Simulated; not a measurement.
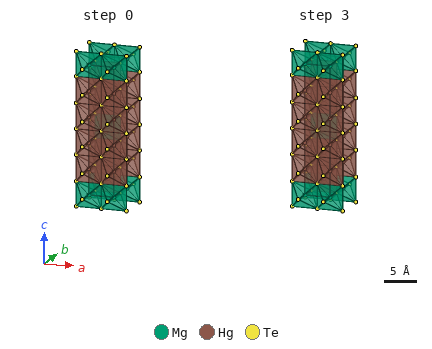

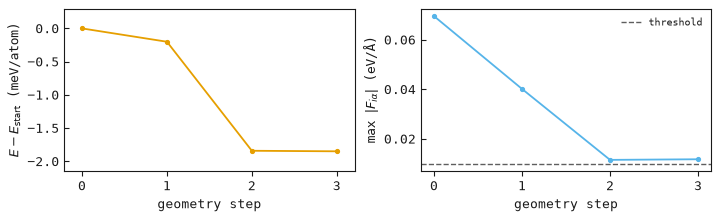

First and last geometry of a relaxation of solid MgHg4Te5 (built on the KNa4Cl5-71 type type), with the history of the run. The picture is a polyhedral view of the conventional cell (2 times the calculation's cell), seen slightly off an axis. Lengths and directions refer to the drawn axes.

Method: DFT, r2SCAN+rVV10, plane waves, PAW. Settings: plane-wave cutoff 500 eV; k-point mesh 6 × 6 × 6; occupations fermi dirac; smearing width 0.03 eV; no spin polarisation; cell and atoms relaxed; force threshold 0.01 eV/Å; at most 120 steps.

Q: Did the run converge, and what did it change?

A: The run was cut off at its time limit before the relaxation converged, so the last structure is only a point on the way. The largest moves relative to the cell, 0.017 Å, are those of Te atoms. By element the largest moves are Te 0.017 Å, Hg 0.008 Å. Mg stays in place. Cell: a 4.256 → 4.276 Å (+0.5 %), b 5.948 → 5.984 Å (+0.6 %), c 21.301 → 21.496 Å (+0.9 %). Volume +2.0 %. Among the contacts that change: Hg–Te 3.086 → 3.126 Å, Hg–Te 3.012 → 3.032 Å, Hg–Te 2.993 → 3.012 Å, Hg–Te 2.975 → 2.994 Å. The space group stays Immm (No. 71). Over 3 geometry steps the energy falls by 1.8 meV per atom. The largest force component goes from 0.07 to 0.012 eV/Å. The pressure goes from 1.13 to −0.02 GPa.

```
step  E − E(0), meV/atom  largest force component, eV/Å  pressure, GPa  volume, Å³/atom
   0                0.00                         0.0695           1.13           26.962
   1               -0.20                         0.0401          -0.94           27.975
   2               -1.84                         0.0115          -0.05           27.515
   3               -1.85                         0.0118          -0.02           27.501
```

Cost: the r2SCAN+rVV10 relaxation behind this (10 atoms in its input) was stopped at its time limit after 7.7 min of wall time on 4 threads of Intel Xeon at 2.5 GHz (Skylake/Cascade Lake), with a peak memory of 2.5 GiB. The command was `dft run input.yaml --threads 4 --pin off --max-ram 4608MiB --backend cpu --events-out ev --progress --plain --runs-dir out`. The host was shared with other jobs. The program was a development build.
